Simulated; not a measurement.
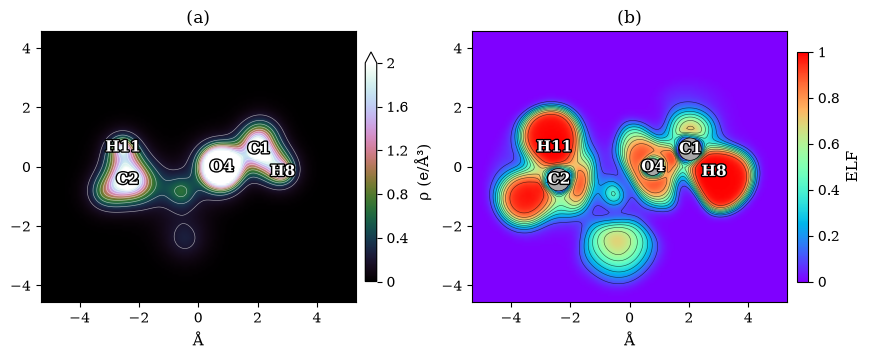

C2H6MoO3. (a) electron density; (b) electron localisation function on the plane of atoms O4, C1 and H8. Grey discs cover the atomic cores in the ELF map.

Geometry: PBE0-D4/def2-SVP; core potentials replace the inner electrons of Mo.

Method: isolated molecule in a Gaussian basis; Kohn-Sham density functional theory, functional PBE0.

```yaml
atoms:
  - { symbol: C, position_ang: [0.0553, 0.1647, 2.3830] }
  - { symbol: C, position_ang: [-0.3542, -0.8827, -2.0257] }
  - { symbol: Mo, position_ang: [0.2496, 0.6324, -0.7010] }
  - { symbol: O, position_ang: [-0.1958, 0.1225, 1.0108] }
  - { symbol: O, position_ang: [-0.5377, 2.0252, -1.2029] }
  - { symbol: O, position_ang: [1.8988, 0.8221, -0.9328] }
  - { symbol: H, position_ang: [-0.4285, -0.7014, 2.8615] }
  - { symbol: H, position_ang: [-0.3631, 1.0852, 2.8217] }
  - { symbol: H, position_ang: [1.1376, 0.1244, 2.5902] }
  - { symbol: H, position_ang: [-1.4433, -1.0253, -1.9381] }
  - { symbol: H, position_ang: [0.1678, -1.8191, -1.7711] }
  - { symbol: H, position_ang: [-0.1095, -0.6032, -3.0618] }
```

### Read the bonding off the picture.

- The section cuts through C, O and H sites.
- C–O (1.40 Å): ρ at the midpoint is about 2 e/Å³, with its minimum of 1.7 e/Å³ about 0.5 Å from C; the ELF peaks at about 0.90 between the atoms (a shared but strongly polarised pair).
- C–H (1.10 Å): ρ is about 2 e/Å³ halfway; the ELF climbs to about 1 towards the hydrogen, as it does in any bond to H (an ordinary covalent bond to hydrogen).

Cost: the run behind this (12 atoms in its input) took 9.9 s of wall time on 2 threads of Arm Neoverse V1. Command: `dft run input.yaml --threads 2 --pin off --max-ram 6090MiB --events-out events.jsonl --progress --plain --runs-dir runs`. The host was shared with other jobs. The program was a development build.
